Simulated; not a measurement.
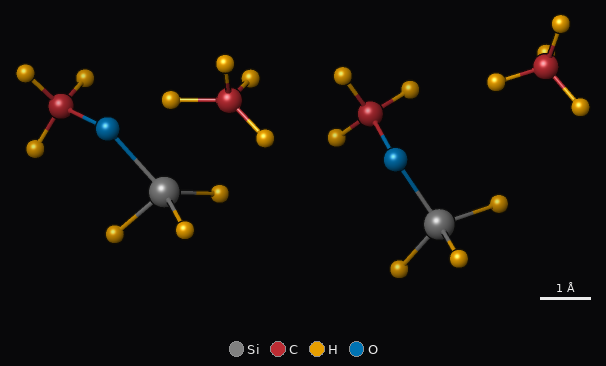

Two geometries of C2H10OSi (started from a transition state, displaced along its imaginary mode), drawn at one scale. One is the start of a relaxation, the other its converged end. A ball-and-stick model, seen at a tilt.

The calculation used RKS PBE0-D4/def2-TZVP. (force threshold 0.005 eV/Å; at most 200 steps)

Which one is relaxed?

Answer. The right one is the relaxed one. An H atom moves most after the best rigid fit: 1.04 Å. By element the largest moves are H 1.04 Å, Si 0.89 Å, C 0.75 Å, O 0.69 Å. Some distances before and after: C–Si 2.375 → 3.992 Å, H–Si 1.922 → 3.384 Å, H–O 1.420 → 2.722 Å, C–H 1.205 → 1.090 Å. Bond angles that change, for instance: H–C–H 134.6° → 109.5°, H–Si–O 92.5° → 110.7°, H–C–H 93.2° → 109.7°. After 31 geometry steps the energy has fallen by 202.4 kJ/mol. Largest force component: 1.5 eV/Å at the start, 0.0044 eV/Å at the end. The run took 47 s on 8 threads of Arm Neoverse V2 (shared host).
